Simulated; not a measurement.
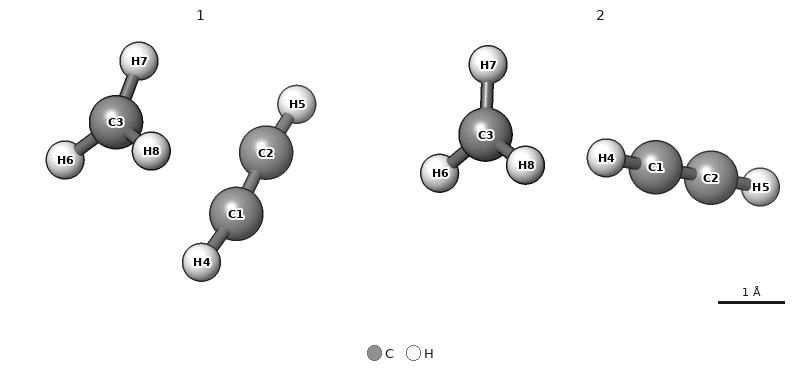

Two geometries of C3H5 (multiplicity 2) (started from a transition state, displaced along its imaginary mode), drawn at one scale. One is the start of a relaxation, the other its converged end. Style: ball-and-stick. Shown from a free direction.

These are results of UKS PBE0-D4/def2-TZVP, not measurements. Settings: force threshold 0.005 eV/Å; at most 200 steps.

Which geometry has the lower energy?

Structure 2 is the relaxed one. The atom that moves furthest after the best rigid fit is H5 (1.78 Å). Largest moves by element: H 1.78 Å, C 1.02 Å. Among the contacts that change: C1–H4 1.117 → 1.068 Å, C3–H6 1.104 → 1.081 Å, C3–H7 1.093 → 1.081 Å, C1–C2 1.191 → 1.198 Å. Bond angles that change, for instance: C2–C1–H4 169.5° → 180.0°, C1–C2–H5 172.2° → 180.0°. After 54 accepted moves (73 points after the start) the energy has fallen by 23.4 kJ/mol. The largest force component goes from 1.9 to 0.0024 eV/Å. The line search rejected the trial steps at points 7, 12, 13, 17, 20, 21, 28, 29 and more of the run, counted from 0. The forces were under the threshold at step 11 (counted from 0), but the run went on from there.

Limits of the set-up: the start holds two separate molecules, 2.6 Å apart at their closest, whose relative position is a soft coordinate.

The PBE0-D4/def2-TZVP run behind this (8 atoms in its input) took 1.9 min of wall time on 2 threads of Arm Neoverse V2. Launch command: `dft run in.yaml --threads 2 --pin off --events-out ev --progress --plain --max-ram 4352MiB`. The host was shared, and the program was a development build.
